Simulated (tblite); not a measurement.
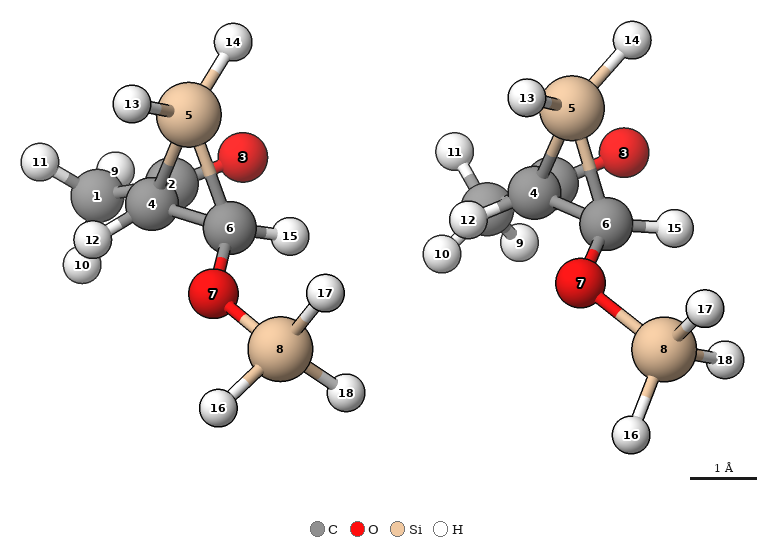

Two geometries of C4H10O2Si2, drawn at one scale. One is the start of a relaxation, the other its converged end. A ball-and-stick model, seen from a free direction.

Computed with GFN2-xTB geometry optimisation, gas phase in tblite 0.8.0. 

Which one is relaxed?

Answer. The left one is the relaxed one. After 137 geometry steps the energy has fallen by 0.844 eV. The largest move after the best rigid fit is that of H9, 1.14 Å. By element the largest moves are H 1.14 Å, O 0.38 Å, Si 0.23 Å, C 0.22 Å. Some distances before and after: O7–Si8 1.721 → 1.619 Å, C4–Si5 1.847 → 1.926 Å, C2–C4 1.505 → 1.458 Å, C4–C6 1.489 → 1.535 Å. Bond angles that change, for instance: C6–O7–Si8 112.5° → 129.9°, O7–Si8–H16 110.9° → 98.7°, C4–C6–H15 123.9° → 113.4°. Among other motions, torsion angles change about C1–C2 by about 50°, O7–Si8 by about 30°, C6–O7 by about 20°.

Time and hardware: the GFN2-xTB geometry optimisation behind this (18 atoms in its input) took 1.9 s of wall time on one thread of Arm Neoverse N1, with a peak memory of 0.18 GiB. The host was shared, so the time is rough.
